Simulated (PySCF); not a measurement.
# C₄H₅N₃: runs on many settings, part 2 of 2

PySCF 2.14.0. Atoms count from 0.

## Step 5: Indirect couplings: PBE0/pcSseg-1 in dichloromethane

What the job is given:

```
{"job": {"kind": "j", "xc": "PBE0", "basis": "pcSseg-1", "solvent": "dichloromethane", "scf": {"aux": "def2-universal-jkfit"}}, "charge": 0, "multiplicity": 1}
C     -2.018666     0.490797    -0.305885
C     -1.110844    -0.249213     0.320953
C      0.307852    -0.140175     0.106101
C      1.099653     0.657637    -0.709350
N      2.385811     0.333053    -0.505331
N      2.457572    -0.598052     0.367287
N      1.225744    -0.906507     0.756101
H     -3.070373     0.373734    -0.112685
H     -1.740207     1.236020    -1.030748
H     -1.414762    -0.993333     1.047070
H      0.818207     1.419143    -1.405158
H      1.061211    -1.623790     1.445618
```

With the program's defaults for keys left out, this is: PBE0/pcSseg-1 indirect spin-spin coupling, non-relativistic, IEF-PCM dichloromethane.

Log:

```text
final grid: 104672 points
cycle   1  E = -319.1971356801  dE =  1.401e+00  |g| = 3.968e-01  |ddm| = 3.436e+00
cycle   2  E = -319.1643811938  dE =  3.275e-02  |g| = 5.591e-01  |ddm| = 8.388e-01
cycle   3  E = -319.2338337156  dE = -6.945e-02  |g| = 1.002e-01  |ddm| = 4.764e-01
cycle   4  E = -319.2356672844  dE = -1.834e-03  |g| = 3.385e-02  |ddm| = 8.562e-02
cycle   5  E = -319.2359139940  dE = -2.467e-04  |g| = 8.955e-03  |ddm| = 3.137e-02
cycle   6  E = -319.2359293349  dE = -1.534e-05  |g| = 3.378e-03  |ddm| = 9.892e-03
cycle   7  E = -319.2359317603  dE = -2.425e-06  |g| = 7.838e-04  |ddm| = 2.651e-03
cycle   8  E = -319.2359318853  dE = -1.250e-07  |g| = 2.630e-04  |ddm| = 7.308e-04
cycle   9  E = -319.2359319003  dE = -1.495e-08  |g| = 1.027e-04  |ddm| = 2.965e-04
cycle  10  E = -319.2359319028  dE = -2.545e-09  |g| = 1.988e-05  |ddm| = 9.647e-05
cycle  11  E = -319.2359319029  dE = -7.992e-11  |g| = 1.089e-05  |ddm| = 2.382e-05
converged SCF energy = -319.2359319029

Indirect spin-spin couplings (Hz)
  i      j    bonds     total        FC       PSO       DSO        SD
  0 C    1 C    1     96.724   105.970    -9.403     0.157         -
  0 C    2 C    2     -2.796    -2.841     0.049    -0.004         -
  0 C    3 C    3      4.110     4.138    -0.038     0.010         -
  0 C    4 N    4      1.016     0.692    -0.006     0.027     0.303
  0 C    5 N    4     -2.222    -1.193    -0.187     0.034    -0.875
  0 C    6 N    3     -3.228    -2.328    -0.373     0.030    -0.557
  0 C    7 H    1    168.971   168.041     0.386     0.543         -
  0 C    8 H    1    162.030   161.039     0.390     0.601         -
  0 C    9 H    2     -7.586    -5.828    -1.223    -0.535         -
  0 C   10 H    4     -1.575    -1.430    -0.227     0.082         -
  0 C   11 H    4     -0.606    -0.689     0.411    -0.328         -
  1 C    2 C    1     83.362    85.563    -2.498     0.297         -
  1 C    3 C    2      0.654     0.639     0.031    -0.016         -
  1 C    4 N    3     -1.254    -0.966    -0.111     0.038    -0.215
  1 C    5 N    3      1.344     0.932    -0.024     0.040     0.395
  1 C    6 N    2     -1.463    -1.763     0.076    -0.005     0.229
  1 C    7 H    2     -5.585    -3.786    -1.293    -0.506         -
  1 C    8 H    2     -6.308    -4.472    -1.353    -0.483         -
  1 C    9 H    1    162.724   161.377     0.464     0.883         -
  1 C   10 H    3      1.008     1.166    -0.024    -0.134         -
  1 C   11 H    3      0.603     0.704    -0.069    -0.031         -
  2 C    3 C    1     86.484    92.804    -6.642     0.321         -
  2 C    4 N    2      2.103     1.204     0.379     0.004     0.516
  2 C    5 N    2     -2.381    -2.599     1.219     0.014    -1.015
  2 C    6 N    1    -24.246   -27.524     3.811    -0.134    -0.400
  2 C    7 H    3     13.583    13.715     0.262    -0.394         -
  2 C    8 H    3      7.690     7.822    -0.273     0.141         -
  2 C    9 H    2     -2.132    -1.720    -0.335    -0.077         -
  2 C   10 H    2      9.250    10.206    -0.641    -0.316         -
  2 C   11 H    2      6.926     7.968    -0.421    -0.622         -
  3 C    4 N    1     -3.798    -8.524     5.348    -0.104    -0.517
  3 C    5 N    2      2.333     1.370     0.610     0.023     0.330
  3 C    6 N    2     -7.596    -7.365    -0.129    -0.009    -0.093
  3 C    7 H    4     -2.028    -1.977     0.222    -0.272         -
  3 C    8 H    4     -1.674    -1.616    -0.371     0.313         -
  3 C    9 H    3      4.094     4.143     0.390    -0.439         -
  3 C   10 H    1    186.153   185.020     0.080     1.053         -
  3 C   11 H    3      4.444     4.663     0.591    -0.810         -
  4 N    5 N    1    -12.989    -8.591    -4.810     0.039     0.373
  4 N    6 N    2     -0.792     0.164    -1.178    -0.008     0.229
  4 N    7 H    5     -0.258    -0.302    -0.090     0.125     0.009
  4 N    8 H    5     -0.256    -0.272    -0.030     0.061    -0.014
  4 N    9 H    4      0.281     0.203    -0.098     0.165     0.011
  4 N   10 H    2     -6.506    -7.527     0.861     0.137     0.022
  4 N   11 H    3     -0.248    -0.809     0.158     0.376     0.026
  5 N    6 N    1    -12.772    -9.291    -3.509     0.047    -0.019
  5 N    7 H    5      0.659     0.645    -0.114     0.129    -0.001
  5 N    8 H    5      0.587     0.588    -0.120     0.111     0.009
  5 N    9 H    4     -0.377    -0.483    -0.048     0.138     0.016
  5 N   10 H    3     -2.573    -2.809    -0.075     0.300     0.011
  5 N   11 H    2     -5.695    -6.961     0.957     0.241     0.068
  6 N    8 H    4      0.386     0.456    -0.148     0.108    -0.030
  6 N    9 H    3     -0.945    -1.020     0.114    -0.069     0.029
  6 N   10 H    3     -2.232    -2.346    -0.146     0.253     0.007
  6 N   11 H    1   -101.311   -99.556    -0.993    -0.451    -0.311
  7 H    8 H    2     -3.934    -3.781     3.435    -3.588         -
  7 H    9 H    3     10.152    10.586     0.237    -0.670         -
  7 H   10 H    5      0.511     0.707     0.759    -0.955         -
  8 H    9 H    3     14.630    15.554     2.354    -3.278         -
  8 H   10 H    5      0.959     0.648    -1.673     1.985         -
  9 H   10 H    4     -1.028    -0.731     1.492    -1.789         -
 10 H   11 H    4      0.324     0.794     2.344    -2.815         -
```

It took 20 s on 1 thread of Arm Neoverse V2, shared host; peak memory 0.76 GiB.

This basis has no tight s functions, so the Fermi-contact terms are rough.

A choice of the couplings up to four bonds, sorted by the number of bonds; isotopes 13C, 1H, 15N:

| pair | bonds | J (Hz) | Fermi contact (Hz) | dihedral (°) |
| --- | --- | --- | --- | --- |
| C3–H10 | 1 | 186.2 | 185.0 | – |
| C0–H7 | 1 | 169.0 | 168.0 | – |
| C1–H9 | 1 | 162.7 | 161.4 | – |
| C0–H8 | 1 | 162.0 | 161.0 | – |
| N6–H11 | 1 | -101.3 | -99.6 | – |
| C0–C1 | 1 | 96.7 | 106.0 | – |
| C2–C3 | 1 | 86.5 | 92.8 | – |
| C1–C2 | 1 | 83.4 | 85.6 | – |
| C2–N6 | 1 | -24.2 | -27.5 | – |
| C2–H10 | 2 | 9.2 | 10.2 | – |
| C3–N6 | 2 | -7.6 | -7.4 | – |
| C0–H9 | 2 | -7.6 | -5.8 | – |
| C2–H11 | 2 | 6.9 | 8.0 | – |
| N4–H10 | 2 | -6.5 | -7.5 | – |
| C1–H8 | 2 | -6.3 | -4.5 | – |
| N5–H11 | 2 | -5.7 | -7.0 | – |
| C1–H7 | 2 | -5.6 | -3.8 | – |
| H7–H8 | 2 | -3.9 | -3.8 | – |
| H8–H9 | 3 | 14.6 | 15.6 | 180 |
| C2–H7 | 3 | 13.6 | 13.7 | 180 |
| H7–H9 | 3 | 10.2 | 10.6 | 0 |
| C2–H8 | 3 | 7.7 | 7.8 | 0 |
| C3–H11 | 3 | 4.4 | 4.7 | -180 |
| C0–C3 | 3 | 4.1 | 4.1 | 0 |
| C3–H9 | 3 | 4.1 | 4.1 | 180 |
| C0–N6 | 3 | -3.2 | -2.3 | -180 |
| N5–H10 | 3 | -2.6 | -2.8 | 180 |
| C0–N5 | 4 | -2.2 | -1.2 | – |
| C3–H7 | 4 | -2.0 | -2.0 | – |
| C3–H8 | 4 | -1.7 | -1.6 | – |
| C0–H10 | 4 | -1.6 | -1.4 | – |
| H9–H10 | 4 | -1.0 | -0.7 | – |
| C0–N4 | 4 | 1.0 | 0.7 | – |

The spin-dipole term was solved for some atoms only; pairs without it lack that part.

Quadrupole couplings from the field gradients of the same density:

| atom | isotope | eQq/h (MHz) | η |
| --- | --- | --- | --- |
| N4 | 14N | -5.210 | 0.04 |
| N5 | 14N | -4.882 | 0.67 |
| N6 | 14N | -2.690 | 0.55 |

Joined with the shifts from before (PBE0/pcSseg-1, unscaled), the couplings predict the line list below for 500 MHz.

¹H NMR δ 10.66 (br s, 1H), 8.14 (t, J = 1.0 Hz, 1H), 6.80 (ddd, J = 14.6, 10.2, 1.0 Hz, 1H), 6.35 (ddd, J = 14.6, 3.9, 1.0 Hz, 1H), 5.78 (dd, J = 10.2, 3.9 Hz, 1H).

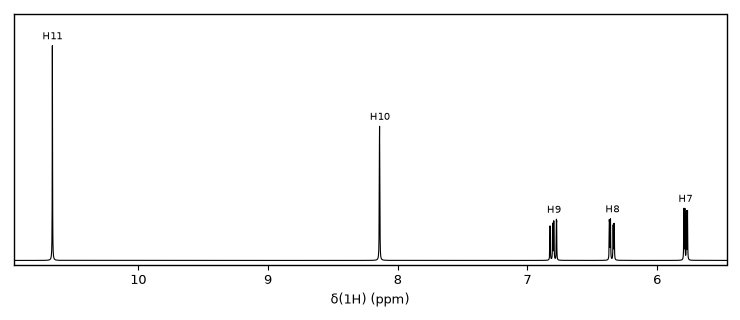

Simulated proton spectrum at 500 MHz, by exact diagonalisation of each spin system; lines 1.2 Hz wide, exchangeable protons uncoupled.

## Step 6: TDDFT and polarisability: KT2/Sadlej pVTZ

Same as in step 5 but for these lines:

```diff
@@ -1,2 +1,2 @@
-{"job": {"kind": "j", "xc": "PBE0", "basis": "pcSseg-1", "solvent": "dichloromethane", "scf": {"aux": "def2-universal-jkfit"}}, "charge": 0, "multiplicity": 1}
+{"job": {"kind": "uv", "xc": "KT2", "basis": "Sadlej pVTZ", "nstates": 1, "ntriplets": 2, "tda": true, "scf": {"max_cycle": 89}}, "charge": -1, "multiplicity": 1}
 C     -2.018666     0.490797    -0.305885
```

Method: KT2/Sadlej pVTZ.

Log:

```text
RuntimeError: Electron number 51 and spin 0 are not consistent
Note mol.spin = 2S = Nalpha - Nbeta, not 2S+1
```

Run time: 0.02 s. Hardware: 1 thread of Arm Neoverse V2, shared host.

**What went wrong.** Charge and multiplicity don't fit the number of electrons: an even count needs an odd multiplicity, and the reverse. The remedy is to mend the charge or the multiplicity.

## Step 7: Side by side: NMR shifts

Shifts (ppm) of some atoms, chosen among heavy atoms and hydrogens apart, with basis size and wall time:

| run | C3 | C0 | H9 | H7 | N5 | N4 | N6 | functions | time |
| --- | --- | --- | --- | --- | --- | --- | --- | --- | --- |
| PBE0/pcSseg-1 | 132.3 | 124.2 | 6.80 | 5.78 | 397.8 | 389.4 | 252.3 | 144 | 12 s |
| PW91/6-311+G(2d,p) | 128.7 | 117.9 | 7.01 | 5.50 | 373.4 | 369.5 | 244.3 | 219 | 34 s |

## Step 8: Outcome

What follows sums up all 2 parts.

| quantity | value |
| --- | --- |
| ¹³C shifts against TMS (PBE0/pcSseg-1) | 142.9, 132.3, 128.1, 124.2 ppm |
| ¹H shifts against TMS (PBE0/pcSseg-1) | 10.66, 8.14, 6.80, 6.35, 5.78 ppm |
| ¹⁵N shifts against NH3 (PBE0/pcSseg-1) | 397.8, 389.4, 252.3 ppm |
| lowest singlet (PBE0/def2-SVPD) | 4.96 eV (250 nm), f = 0.001 |
| brightest single state of those computed | state 2, 5.21 eV, f = 0.367 |
| lowest triplet | 3.21 eV |
| largest coupling of the table (PBE0/pcSseg-1) | ¹J(C,H) C3–H10, 186.2 Hz |
| range of the shift of N5 | 373.4 to 397.8 ppm |
| property runs in this session | 5, of which 1 failed and 0 gave unsound results |

Single values in the summary come from the first run of each kind that ended normally (PBE0/pcSseg-1; PBE0/def2-SVPD; PBE0/pcSseg-1), which need not be the best level. At PBE0/pcSseg-1: Shielding is most anisotropic at N4 (span 567 ppm, paramagnetic term -448 ppm). NICS(1)zz of -32 ppm above the planar ring from C2 marks a diatropic (aromatic) ring current. The first singlet state (HOMO−1→LUMO 0.97) lies at 4.96 eV and is weak; of the 6 states computed, the strongest absorption comes from state 2 at 5.21 eV (the last state computed is bright too, and its partners may lie past the list). The lowest triplet lies 1.75 eV below the lowest singlet (triplets in Tamm-Dancoff, singlets in full TDDFT). Of the pairs tabulated at PBE0/pcSseg-1, C3–H10 couples most strongly (186.2 Hz; Fermi contact 185.0 Hz). Couplings across rotatable bonds belong to this one conformer; where others are populated, the observed values are averages. Across the 2 runs the shift of N5 moves most, between 373.4 (PW91/6-311+G(2d,p)) and 397.8 ppm (PBE0/pcSseg-1). Couplings from bases without tight functions are rough.
